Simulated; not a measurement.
Single-point calculation, with input and output: CH$_{4}$GeO

- system: CH$_{4}$GeO
- method: B3LYP/def2-SVP, RKS

The geometry was optimised with PBE0/def2-SVP.

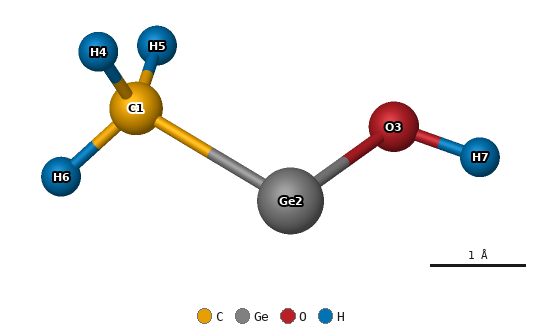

*The input geometry (ball-and-stick view, seen at a tilt; atoms are numbered from 1 in the order of the input). Sticks mark near contacts.*

The input
```yaml
crystal:
  periodic: [false, false, false]
  atoms:
    - {symbol: C, position_ang: [0.087201, 1.192784, 0.038931]}
    - {symbol: Ge, position_ang: [-0.704494, -0.468894, 0.778327]}
    - {symbol: O, position_ang: [0.712333, -1.502717, 0.386675]}
    - {symbol: H, position_ang: [0.174315, 1.949869, 0.837442]}
    - {symbol: H, position_ang: [1.079885, 0.999568, -0.394106]}
    - {symbol: H, position_ang: [-0.578533, 1.618901, -0.730924]}
    - {symbol: H, position_ang: [0.568593, -2.414511, 0.667155]}
basis:
  gaussian:
    orbitals: def2-SVP
hamiltonian:
  xc: {name: B3LYP}
```

Machine: 1 thread of Arm Neoverse V2, 24 GiB of memory available, shared host.

Command:
```bash
dft run in.yaml --threads 1 --pin off --max-ram 3480MiB --events-out events.jsonl --progress --plain --runs-dir runs
```

Output
```
Functional definition: B3LYP
  name "B3LYP"
  parameter a0 = 0.2
  parameter ax = 0.72
  parameter ac = 0.81
  exchange = (1 - a0 - ax)*slater_x + ax*b88_x + a0*exact_x
  correlation = (1 - ac)*vwn_rpa_c + ac*lyp_c
801 factors; integrals over basis functions are off by at most 1.1e-3 eV
mean field evaluation 1: about -59648.8878 eV, gradient 7.1e1 eV
mean field evaluation 2: about -59602.9927 eV, gradient 1.5e2 eV
mean field evaluation 4: about -59659.2077 eV, gradient 9.1e0 eV
mean field evaluation 8: about -59659.4817 eV, gradient 5.8e-1 eV
mean field evaluation 16: about -59659.4824 eV, gradient 4.8e-5 eV
mean field -59659.48239609 eV, -2192.4455394066 hartree, gradient 4.8e-5 eV, S^2 0.000000; 0 other end points of the search recorded, 0 dependent functions left out
reference -59659.48259871 eV, -2192.4455468530 hartree; 25, 25 occupied and 55, 55 virtual orbitals, 801 factors
Total energy: -59659.48259871 eV, -2192.4455468530 hartree
```

Summary

| quantity | value |
| --- | --- |
| outcome | converged |
| total energy | −2192.445547 hartree |
| basis functions | 80 |
| SCF solution under orbital rotations | stable |
| wall time | 1.7 s |
| peak memory | 0.14 GiB |
